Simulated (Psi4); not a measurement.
Run report: AlClOF, single-point calculation (part 1 of 2)

System: AlClOF, multiplicity 2.
Method: r2SCAN/def2-SVP, UKS, dispersion D4 (Psi4 1.11).

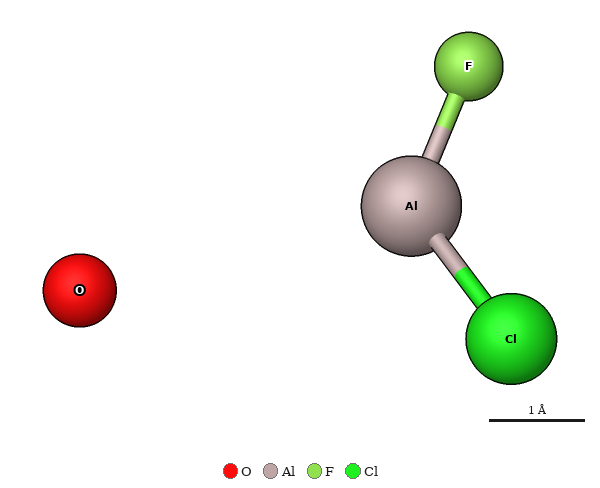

Fig. 1: The input geometry (ball-and-stick view, seen at a tilt). Sticks mark near contacts. Bond lengths as drawn: Al–Cl 2.06 Å and Al–F 1.63 Å.

Input (job.in):
```
memory 1600 MB

molecule system {
  0 2
  O
  Al 1 3.7932
  F 2 1.632232 1 118.62961
  Cl 2 2.063216 3 122.92589 1 -179.99947
  symmetry c1
}

set basis def2-SVP
set reference uks

set reference uhf
set stability_analysis follow
set max_attempts 5
energy("scf")
set reference uks
set stability_analysis none
set guess read
set guess_mix false

energy("r2scan-d4")
```

Machine: 1 thread of Intel Xeon @ 2.50GHz (Skylake/Cascade Lake), 96 GiB of memory available, shared host.

Launched with:
```bash
psi4 -n 1 job.in job.out
```

What the program printed:
```
Psi4 1.11 release

   => Loading Basis Set <=

    Name: DEF2-SVP
    Role: ORBITAL
    Keyword: BASIS

         ---------------------------------------------------------
                                   SCF
                              UHF Reference
                        1 Threads,   1525 MiB Core
         ---------------------------------------------------------

  ==> Geometry <==

    Molecular point group: c1
    Full point group: C1

    Geometry (in Angstrom), charge = 0, multiplicity = 2:

       Center              X                  Y                   Z               Mass
    ------------   -----------------  -----------------  -----------------  -----------------
         O           -0.000005778503    -0.373619623237    -3.675101106572    15.994914619570
         AL          -0.000005778503    -0.373619623237     0.118098893428    26.981538530000
         F           -0.000005778503    -1.806287551560     0.900175557813    18.998403162730
         CL           0.000010241169     1.440522679547     1.100823660416    34.968852682000

  Running in c1 symmetry.

  Rotational constants: A =      0.13313  B =      0.05851  C =      0.04065 [cm^-1]
  Rotational constants: A =   3991.25901  B =   1754.13462  C =   1218.57719 [MHz]
  Nuclear repulsion =  156.046059795944387

  Charge       = 0
  Multiplicity = 2
  Electrons    = 47
  Nalpha       = 24
  Nbeta        = 23

  ==> Algorithm <==

  SCF Algorithm Type is DF.
  DIIS enabled.
  MOM disabled.
  Fractional occupation disabled.
  Guess Type is SAD.
  Energy threshold   = 1.00e-06
  Density threshold  = 1.00e-06
  Integral threshold = 1.00e-12

  ==> Primary Basis <==

  Basis Set: DEF2-SVP
    Blend: DEF2-SVP
    Number of shells: 28
    Number of basis functions: 64
    Number of Cartesian functions: 68
    Spherical Harmonics?: true
    Max angular momentum: 2

   => Loading Basis Set <=

    Name: (DEF2-SVP AUX)
    Role: JKFIT
    Keyword: DF_BASIS_SCF

  ==> Integral Setup <==

  DFHelper Memory: AOs need 0.013 GiB; user supplied 1.118 GiB.
  SCF_SUBTYPE=INCORE selected. In-core MEM_DF algorithm will be used.
  Using in-core AOs.

  ==> MemDFJK: Density-Fitted J/K Matrices <==

    J tasked:                   Yes
    K tasked:                   Yes
    wK tasked:                   No
    Memory [MiB]:              1144
    Algorithm:                 Core
    Schwarz Cutoff:           1E-12
    Mask sparsity (%):      16.1621
    Fitting Condition:        1E-10

   => Auxiliary Basis Set <=

  Basis Set: (DEF2-SVP AUX)
    Blend: DEF2-UNIVERSAL-JKFIT
    Number of shells: 126
    Number of basis functions: 410
    Number of Cartesian functions: 496
    Spherical Harmonics?: true
    Max angular momentum: 4

  Minimum eigenvalue in the overlap matrix is 3.4452224583E-02.
  Reciprocal condition number of the overlap matrix is 1.0922131166E-02.
    Using symmetric orthogonalization.

  ==> Pre-Iterations <==

  SCF Guess: Superposition of Atomic Densities via on-the-fly atomic UHF (no occupation information).

   -------------------------
    Irrep   Nso     Nmo
   -------------------------
     A         64      64
   -------------------------
    Total      64      64
   -------------------------

  ==> Iterations <==

                           Total Energy        Delta E     RMS |[F,P]|

   @DF-UHF iter SAD:  -873.70690270578564   -8.73707e+02   0.00000e+00
   @DF-UHF iter   1:  -875.06186658223976   -1.35496e+00   8.25956e-03 DIIS/ADIIS
   @DF-UHF iter   2:  -874.76735055113261    2.94516e-01   1.34434e-02 DIIS/ADIIS
   @DF-UHF iter   3:  -875.21818736963166   -4.50837e-01   2.86314e-03 DIIS/ADIIS
   @DF-UHF iter   4:  -875.25527792388016   -3.70906e-02   1.52167e-03 DIIS/ADIIS
   @DF-UHF iter   5:  -875.28929931023356   -3.40214e-02   2.20279e-03 DIIS/ADIIS
   @DF-UHF iter   6:  -875.23359926835235    5.57000e-02   1.58963e-03 DIIS/ADIIS
   @DF-UHF iter   7:  -875.23615761504209   -2.55835e-03   8.86852e-04 DIIS/ADIIS
   @DF-UHF iter   8:  -875.23801005866483   -1.85244e-03   2.24966e-04 DIIS/ADIIS
   @DF-UHF iter   9:  -875.23765956642160    3.50492e-04   2.42159e-04 DIIS/ADIIS
   @DF-UHF iter  10:  -875.23768852089859   -2.89545e-05   1.82273e-05 DIIS
   @DF-UHF iter  11:  -875.23768563161434    2.88928e-06   6.23185e-06 DIIS
   @DF-UHF iter  12:  -875.23768579402554   -1.62411e-07   2.66419e-06 DIIS
   @DF-UHF iter  13:  -875.23768588896905   -9.49435e-08   2.11969e-06 DIIS
   @DF-UHF iter  14:  -875.23768590924567   -2.02766e-08   2.13536e-06 DIIS
   @DF-UHF iter  15:  -875.23768567502736    2.34218e-07   1.96815e-06 DIIS
   @DF-UHF iter  16:  -875.23768541734296    2.57684e-07   1.54196e-06 DIIS
   @DF-UHF iter  17:  -875.23768535104580    6.62972e-08   1.23553e-06 DIIS
   @DF-UHF iter  18:  -875.23768537689477   -2.58490e-08   7.12152e-07 DIIS
  Energy and wave function converged.

    Negative totally symmetric eigenvalue detected: -0.268481
    Wavefunction unstable!
    Lowest UHF->UHF stability eigenvalues:
       A -0.268481

    Rotating orbitals by 0.5 * pi / 2 radians along unstable eigenvector.
    Running SCF again with the rotated orbitals.
   @DF-UHF iter  19:  -875.17711027508528   -8.75177e+02   6.13162e-03 DIIS/ADIIS
   @DF-UHF iter  20:  -875.37012707682493   -1.93017e-01   2.29133e-03 DIIS/ADIIS
   @DF-UHF iter  21:  -875.38697390654715   -1.68468e-02   5.07510e-04 DIIS/ADIIS
   @DF-UHF iter  22:  -875.38880208473404   -1.82818e-03   1.60862e-04 DIIS/ADIIS
   @DF-UHF iter  23:  -875.38895720452388   -1.55120e-04   5.86973e-05 DIIS
   @DF-UHF iter  24:  -875.38898427530842   -2.70708e-05   2.23297e-05 DIIS
   @DF-UHF iter  25:  -875.38898700471043   -2.72940e-06   8.38709e-06 DIIS
   @DF-UHF iter  26:  -875.38898730856204   -3.03852e-07   3.59934e-06 DIIS
   @DF-UHF iter  27:  -875.38898736653107   -5.79690e-08   1.14100e-06 DIIS
   @DF-UHF iter  28:  -875.38898737450097   -7.96990e-09   2.89582e-07 DIIS
    Negative totally symmetric eigenvalue detected: -0.000131
    Wavefunction unstable!
    Lowest UHF->UHF stability eigenvalues:
       A -0.000131

    Rotating orbitals by 0.5 * pi / 2 radians along unstable eigenvector.
    Running SCF again with the rotated orbitals.
   @DF-UHF iter  29:  -875.35672426029714   -8.75357e+02   4.97473e-03 DIIS/ADIIS
   @DF-UHF iter  30:  -875.38722787062477   -3.05036e-02   1.04868e-03 DIIS/ADIIS
   @DF-UHF iter  31:  -875.38905943354678   -1.83156e-03   1.23843e-04 DIIS/ADIIS
   @DF-UHF iter  32:  -875.38911622295291   -5.67894e-05   2.75299e-05 DIIS
   @DF-UHF iter  33:  -875.38911912659762   -2.90364e-06   3.97289e-06 DIIS
   @DF-UHF iter  34:  -875.38911916836526   -4.17676e-08   1.56293e-06 DIIS
   @DF-UHF iter  35:  -875.38911917936616   -1.10009e-08   4.40731e-07 DIIS
    Wavefunction stable under totally symmetric rotations.
    Lowest totally symmetric eigenvalue: 0.000129
    Lowest UHF->UHF stability eigenvalues:
       A 0.000129

    Stability analysis over.

  ==> Post-Iterations <==

   @Spin Contamination Metric:   9.959766475E-01
   @S^2 Expected:                7.500000000E-01
   @S^2 Observed:                1.745976647E+00
   @S   Expected:                5.000000000E-01
   @S   Observed:                5.000000000E-01

    Orbital Energies [Eh]
    ---------------------

    Alpha Occupied:

       1A   -104.786697     2A    -58.519806     3A    -26.254627
       4A    -20.706301     5A    -10.551437     6A     -8.024638
       7A     -8.024192     8A     -8.023054     9A     -4.948391
      10A     -3.269789    11A     -3.269214    12A     -3.263453
      13A     -1.520194    14A     -1.393732    15A     -1.081396
      16A     -0.711894    17A     -0.711270    18A     -0.678827
      19A     -0.634025    20A     -0.632613    21A     -0.615205
      22A     -0.539217    23A     -0.477836    24A     -0.473921

    Alpha Virtual:

      25A      0.014211    26A      0.087876    27A      0.159318
      28A      0.185924    29A      0.263716    30A      0.441775
      31A      0.479006    32A      0.519237    33A      0.585550
      34A      0.614030    35A      0.643267    36A      0.711834
      37A      0.810909    38A      0.907812    39A      0.979641
      40A      1.041350    41A      1.045680    42A      1.063541
      43A      1.091331    44A      1.092838    45A      1.121311
      46A      1.137947    47A      1.217297    48A      1.236057
      49A      1.270962    50A      1.562587    51A      1.578692
      52A      1.599885    53A      1.651744    54A      2.041213
      55A      2.785664    56A      2.786437    57A      2.852076
      58A      2.852332    59A      2.876185    60A      3.475530
      61A      3.477197    62A      3.550771    63A      3.568610
      64A      3.863307

    Beta Occupied:

       1A   -104.787989     2A    -58.525681     3A    -26.257414
       4A    -20.624899     5A    -10.552928     6A     -8.028710
       7A     -8.024722     8A     -8.024591     9A     -4.959893
      10A     -3.276892    11A     -3.273857    12A     -3.273743
      13A     -1.528447    14A     -1.092135    15A     -1.058366
      16A     -0.695073    17A     -0.640238    18A     -0.634281
      19A     -0.562834    20A     -0.527233    21A     -0.479979
      22A     -0.478662    23A     -0.342109

    Beta Virtual:

      24A      0.043590    25A      0.103048    26A      0.114257
      27A      0.143744    28A      0.155493    29A      0.239131
      30A      0.422448    31A      0.449565    32A      0.488592
      33A      0.543364    34A      0.569238    35A      0.621859
      36A      0.687905    37A      0.807807    38A      0.892772
      39A      1.039578    40A      1.044780    41A      1.070527
      42A      1.084416    43A      1.107783    44A      1.165111
      45A      1.205411    46A      1.233854    47A      1.253318
      48A      1.285360    49A      1.324023    50A      1.557885
      51A      1.577151    52A      1.593644    53A      1.648459
      54A      2.034208    55A      2.977345    56A      2.988149
      57A      2.988517    58A      3.027649    59A      3.028311
      60A      3.474554    61A      3.476317    62A      3.547043
      63A      3.562987    64A      3.857564

    Final Occupation by Irrep:
              A
    DOCC [    23 ]
    SOCC [     1 ]
    NA   [    24 ]
    NB   [    23 ]

  @DF-UHF Final Energy:  -875.38911917936616

   => Energetics <=

    Nuclear Repulsion Energy =            156.0460597959443874
    One-Electron Energy =               -1526.1078793224451147
    Two-Electron Energy =                 494.6727003471346507
    Total Energy =                       -875.3891191793661619

  UHF NO Occupations:
  HONO-2 :   22  A 1.9979625
  HONO-1 :   23  A 1.1076975
  HONO-0 :   24  A 1.0000000
  LUNO+0 :   25  A 0.8923025
  LUNO+1 :   26  A 0.0020375
  LUNO+2 :   27  A 0.0006603
  LUNO+3 :   28  A 0.0006351

Computation Completed

Properties will be evaluated at   0.000000,   0.000000,   0.000000 [a0]

Properties computed using the SCF density matrix

 Multipole Moments:

 ------------------------------------------------------------------------------------
     Multipole            Electronic (a.u.)      Nuclear  (a.u.)        Total (a.u.)
 ------------------------------------------------------------------------------------

 L = 1.  Multiply by 2.5417464519 to convert [e a0] to [Debye]
 Dipole X            :         -0.0000079            0.0000014           -0.0000065
 Dipole Y            :         -0.6408698            0.7299738            0.0891040
 Dipole Z            :          1.3497267           -1.9841009           -0.6343742
 Magnitude           :                                                    0.6406014

 ------------------------------------------------------------------------------------
```

Timing: the Psi4 run behind this (4 atoms in its input) took 12 s of wall time on one thread of Intel Xeon Platinum 8259CL (Skylake/Cascade Lake). The machine was shared with other jobs, which can slow a run.
